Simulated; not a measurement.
# N on the O site in ZnO: how the atoms around it move

N on the O site in ZnO, a crystal with space group P6₃mc: charge state −1, in a supercell of 72 atoms. The atoms were relaxed with PBE.

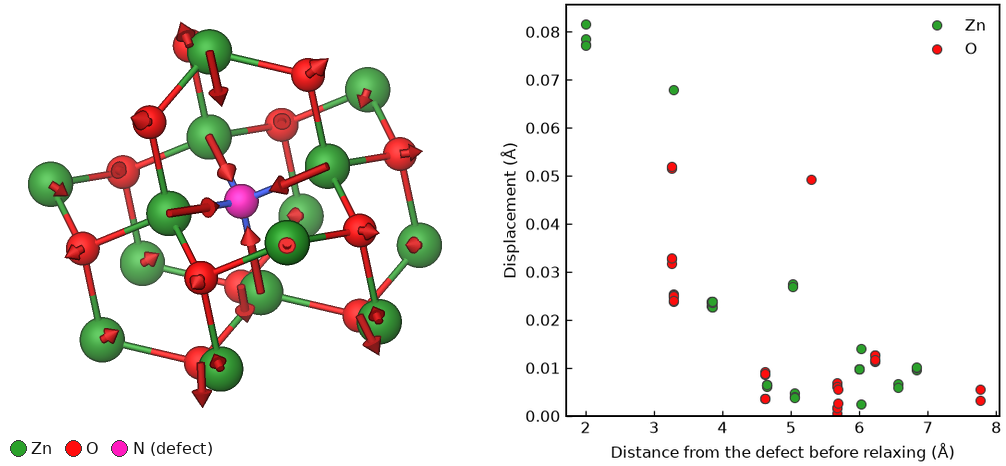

Left: the surroundings of the defect before relaxing, with arrows 18 times as long as the displacements. Right: how far each other atom moves.

The nearest neighbours of the N atom are four Zn. Their distance from it shrinks from 2.00 to 1.92 Å on average. The largest displacement of another atom is 0.08 Å; beyond 4.9 Å, half the shortest distance between a defect and its periodic image, no atom moves by more than 0.05 Å.

Measured cost: 52 s on 4 threads of Arm Neoverse V2, shared host (relaxation of atoms, PBE, Zn36NO35, 72 atoms, charge -1, k-mesh 1×1×1, cutoff 420 eV).
